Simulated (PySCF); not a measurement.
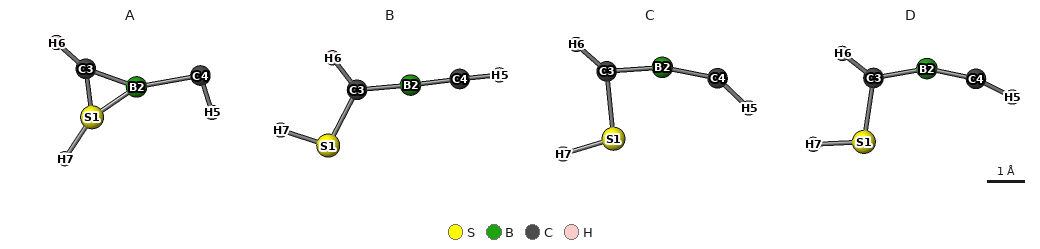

4 geometries from one relaxation of C$_{2}$H$_{3}$BS, in shuffled order. A ball-and-stick model, seen face on.

It is one of the separated reactants of a reaction.

Theory: PySCF, RKS PBE-D4/def2-SVP, density fitting. 

Order the frames from highest to lowest energy.

A, C, D, B. They are steps 0, 5, 13, 34, at +283.4 kcal/mol, +46.1 kcal/mol, +8.62 kcal/mol relative to the last. The energy falls by 283.4 kcal/mol in 34 geometry steps. The atom that moves furthest after the best rigid fit is H7 (1.44 Å). By element the largest moves are H 1.44 Å, S 1.01 Å, C 0.65 Å, B 0.39 Å. Some distances before and after: S1–B2 1.472 → 2.797 Å, B2–C4 1.776 → 1.355 Å, S1–C3 1.341 → 1.720 Å, C4–H5 1.060 → 1.088 Å. Bonds break, among them: S1–B2 (1.47 → 2.80 Å). Bond angles that change, for instance: B2–C4–H5 97.2° → 178.8°, S1–C3–B2 62.9° → 122.4°, C3–S1–H7 139.3° → 99.2°. The run took 4.9 min on 2 threads of Arm Neoverse V1, on a shared host.
